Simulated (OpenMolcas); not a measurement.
# CPF/ANO-R0 (sfX2C) run of GeClF (SMILES [F][Ge][Cl])

Aim: the energy change on altering one bond length of GeClF at CPF/ANO-R0 (sfX2C), from 2 runs. 

The calculation is run with OpenMolcas 26.06.

6 further runs of the same task are left out: 6 set aside as unsound or not needed.

## Step 1: The molecule

The species is GeClF (3 atoms), meant as a singlet with charge 0. SMILES: `[F][Ge][Cl]`. The coordinates come from a PBE0-D4/def2-TZVP relaxation.

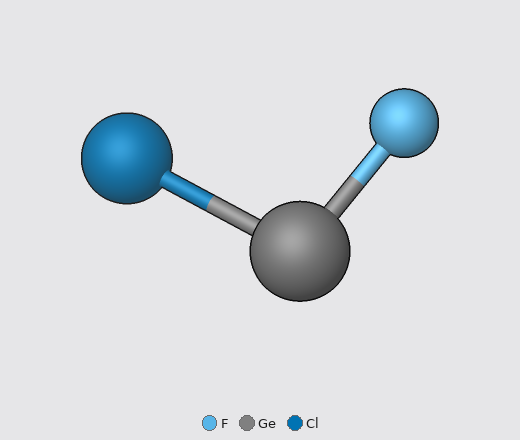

The structure, seen from a chosen angle (fluorine blue, germanium grey, chlorine blue).

## Step 2: The energy at CPF/ANO-R0 (sfX2C)

File calc.input:

```
&GATEWAY
 BASISSET
 F.ANO-R0....
 F1 0.110400 1.418700 0.206200 angstrom
 End of Basis
 BASISSET
 Ge.ANO-R0....
 Ge2 -0.762800 0.035600 -0.410300 angstrom
 End of Basis
 BASISSET
 Cl.ANO-R0....
 Cl3 0.641600 -1.519100 0.191000 angstrom
 End of Basis
 FINITE
 RX2C

&SEWARD

&SCF
 PRORBITALS
 0

&MOTRA
 FROZEN
 15

&GUGA
 ELECTRONS
 28
 SPIN
 1
 INACTIVE
 14
 ACTIVE
 0
 CIALL
 1

&CPF
 CPF
```

Command:

```console
export MOLCAS_MEM=1860
pymolcas calc.input > calc.log
```

The log of the run, shortened:

```text
--- Start Module: gateway ---
[...]
--- Stop Module: gateway /rc=_RC_ALL_IS_WELL_ ---
[...]
      Basis functions           32
[...]
       Convergence after  12 Iterations
[...]
::    Total SCF energy                              -2657.4744168978
[...]
      Total spin, S                                     0.0000000000
[...]
      *** WARNING: Default frozen orbitals is overwritten by user input.
      *** Default values:  20
[...]
--- Start Module: guga ---
[...]
--- Stop Module: guga /rc=_RC_ALL_IS_WELL_ ---
--- Start Module: cpf ---
[...]
      Active orbitals                            0       0
[...]
      Spin quantum number                      0.0
[...]
     FINAL CPF ENERGY        -2657.56331093
     FINAL CORRELATION ENERGY   -0.08889404  REFERENCE ENERGY   -2657.47441690
[...]
      Total electronic charge=   58.000000
      Total            charge=    0.000000
[...]
      Dipole Moment (debye):
      Origin of the operator (angstrom)=   -0.2491   -0.1840   -0.1543
                   X= -3.9715E-01               Y=  1.6251E+00               Z= -4.7634E-02           Total=  1.6736E+00
      Quadrupole Moment (debye*angstrom):
[...]
--- Stop Module: cpf /rc=_RC_ALL_IS_WELL_ ---
[...]
```

Run time: 3.6 s. Hardware: 1 thread of Arm Neoverse V1, shared host; peak memory 0.41 GiB.

## Step 3: The distorted shape

File calc.input:

```
* ClFGe CPF

&GATEWAY
  BASISSET
  F.ANO-R0....
  F1 0.250846 1.263223 0.266333 angstrom
  End of Basis
  BASISSET
  Ge.ANO-R0....
  Ge2 -0.622354 -0.119877 -0.350167 angstrom
  End of Basis
  BASISSET
  Cl.ANO-R0....
  Cl3 0.641600 -1.519100 0.191000 angstrom
  End of Basis
  FINITE
  RX2C

&SEWARD

&SCF
  PRORBITALS=0

&MOTRA
  FROZEN=15

&GUGA
  ELECTRONS=28
  SPIN=1
  INACTIVE=14
  ACTIVE=0
  CIALL=1

&CPF
  CPF
```

Command:

```console
export MOLCAS_MEM=1860
pymolcas calc.input > calc.log
```

The log of the run, shortened:

```text
--- Start Module: gateway ---
[...]
--- Stop Module: gateway /rc=_RC_ALL_IS_WELL_ ---
[...]
      Basis functions           32
[...]
       Convergence after  12 Iterations
[...]
::    Total SCF energy                              -2657.4321359864
[...]
      Total spin, S                                     0.0000000000
[...]
      *** WARNING: Default frozen orbitals is overwritten by user input.
      *** Default values:  20
[...]
--- Start Module: guga ---
[...]
--- Stop Module: guga /rc=_RC_ALL_IS_WELL_ ---
--- Start Module: cpf ---
[...]
      Active orbitals                            0       0
[...]
      Spin quantum number                      0.0
[...]
     FINAL CPF ENERGY        -2657.51618714
     FINAL CORRELATION ENERGY   -0.08405116  REFERENCE ENERGY   -2657.43213599
[...]
      Total electronic charge=   58.000000
      Total            charge=   -0.000000
[...]
      Dipole Moment (debye):
      Origin of the operator (angstrom)=   -0.1470   -0.2970   -0.1106
                   X=  7.6813E-02               Y=  1.0104E+00               Z=  1.4600E-01           Total=  1.0238E+00
      Quadrupole Moment (debye*angstrom):
[...]
--- Stop Module: cpf /rc=_RC_ALL_IS_WELL_ ---
[...]
```

Run time: 3.6 s. Hardware: 1 thread of Arm Neoverse V1, shared host; peak memory 0.41 GiB.

## Step 4: Summary of results

Level: CPF/ANO-R0 (sfX2C), 15 core orbitals frozen.

| quantity | value |
| --- | --- |
| first shape: total energy | -2657.56331 Eh |
| first shape: dipole moment (mean-field density) | 1.81 D |
| first shape: HOMO energy (Hartree–Fock orbitals) | -9.58 eV |
| first shape: LUMO energy (Hartree–Fock orbitals) | 0.94 eV |
| first shape: HOMO–LUMO gap (Hartree–Fock orbitals) | 10.52 eV |
| first shape: correlation energy (15 core orbitals frozen) | -88.9 mEh |
| distorted shape: total energy | -2657.51619 Eh |
| distorted shape: dipole moment (mean-field density) | 0.89 D |
| distorted shape: HOMO energy (Hartree–Fock orbitals) | -9.43 eV |
| distorted shape: LUMO energy (Hartree–Fock orbitals) | 1.33 eV |
| distorted shape: HOMO–LUMO gap (Hartree–Fock orbitals) | 10.76 eV |
| distorted shape: correlation energy (15 core orbitals frozen) | -84.1 mEh |
| energy change with the Ge2–Cl3 bond shortened from 2.180 to 1.962 Å | 1.282 eV |

**Reading.** With the Ge2–Cl3 bond shortened from 2.180 to 1.962 Å the energy rises by 1.28 eV (30 kcal/mol). The first shape isn't relaxed at this level, so the change isn't measured from a minimum. The minimal basis adds a large error of its own. Mulliken charges (first shape) of the mean-field density run from -0.32 on F1 to +0.63 on Ge2. Mulliken charges (distorted shape) of the mean-field density run from -0.33 on F1 to +0.61 on Ge2.
